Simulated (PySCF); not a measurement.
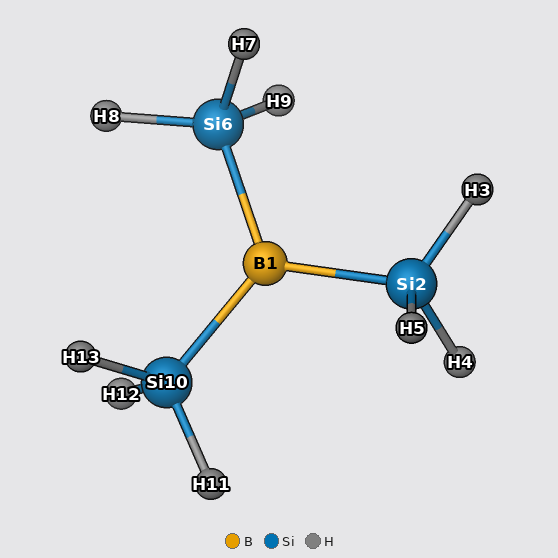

The geometry was computed by an optimisation with PBE0-D3(BJ)/def2-SVP. No frequency run is at hand to confirm it as a minimum. Properties computed with B3LYP/pcJ-1 indirect spin-spin coupling, non-relativistic, gas phase (PySCF 2.14.0). Isotopes: 11B, 1H, 29Si.

Give the spin–spin coupling constants of these pairs, with the number of bonds between them: Si10/H11, B1/H11, B1/H5, B1/H12, B1/H13, Si2/Si6, Si2/H9, H4/Si6, H9/Si10.

| pair | bonds apart | J (Hz) |
| --- | --- | --- |
| Si10, H11 | 1 | −211.7 |
| B1, H11 | 2 | 5.0 |
| B1, H5 | 2 | 5.2 |
| B1, H12 | 2 | 5.4 |
| B1, H13 | 2 | 5.0 |
| Si2, Si6 | 2 | 4.8 |
| Si2, H9 | 3 | 0.9 |
| H4, Si6 | 3 | −3.3 |
| H9, Si10 | 3 | −2.3 |

Timing: the B3LYP/pcJ-1 indirect spin-spin coupling run behind this (13 atoms in its input) took 46 s (wall time) on one thread of Arm Neoverse V2, with a peak memory of 0.91 GiB. The host was shared, so the time is rough.
